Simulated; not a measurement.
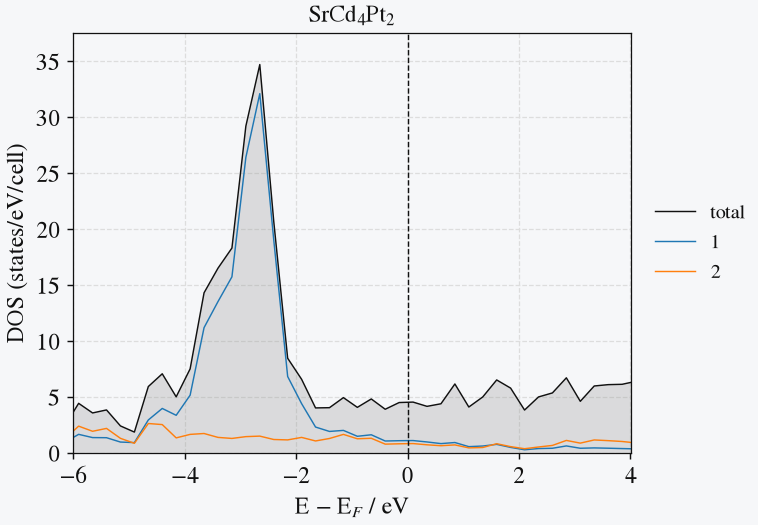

Density of states. Energies are counted from the Fermi level. The partial curves are projected on Löwdin-orthogonalised atomic shells; they sum to less than the total at higher energies, where shells without a projector contribute.

Structure: SrCd₄Pt₂, space group P1 (No. 1), 14 atoms in the cell.

Method: DFT with r2SCAN, PAW plane waves, no spin polarisation, 3×3×4 k mesh, 500 eV cutoff.

Q: The numbered curves are projections. Which is which? The candidates: Cd, Pt.

A: 1 is Pt; 2 is Cd.

Q: What is the density of states at the Fermi level?

A: It is a metal. The density of states at the Fermi level is about 4.5 per eV and cell (mean within 0.25 eV), or 0.32 per atom.

The structure was built from a prototype or by substitution, so it need not be a known phase. The atoms aren't at rest in this cell (largest force 4.7 eV/Å), so the relaxed material can differ. The cell is at 9 GPa in this functional. Spin-orbit coupling is left out, which matters for Pt.

The run behind this (14 atoms in its input) took 4 min (wall time) on one thread (processor not recorded). The program was a development build.
